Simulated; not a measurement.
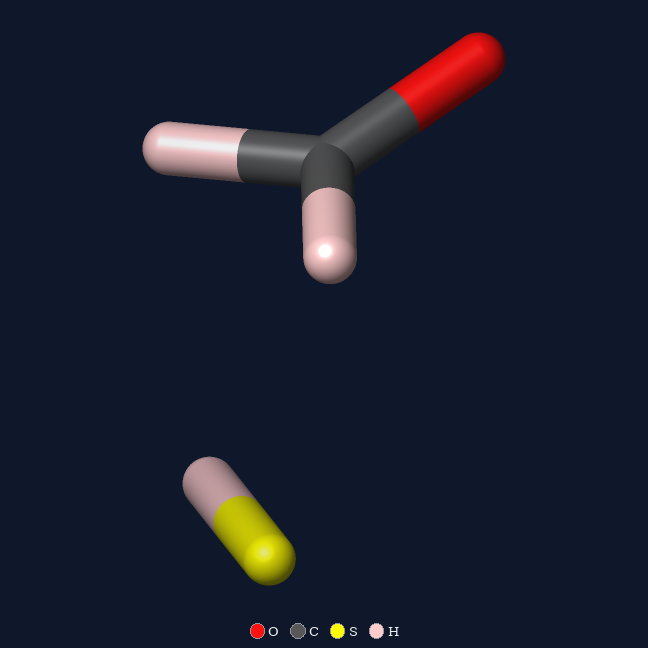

Rendered structure (stick style).

State: charge −1, singlet. The computed structure is the end point of a PBE0-D4/def2-TZVPD optimisation. No frequency run is at hand to confirm it as a minimum.

What does the picture show?

It has 6 atoms: 1 carbon, 3 hydrogen, 1 oxygen and 1 sulfur (CH3OS(-)). Judged by distances it falls into 2 fragments: CH2O, HS. The point group is C1. Coordination: 1 C trigonal planar.

Cost: the PBE0-D4/def2-TZVPD run behind this (6 atoms in its input) needed 26 s (wall time) on 2 threads of Arm Neoverse V2. The host was shared with other jobs. The program was a development build.
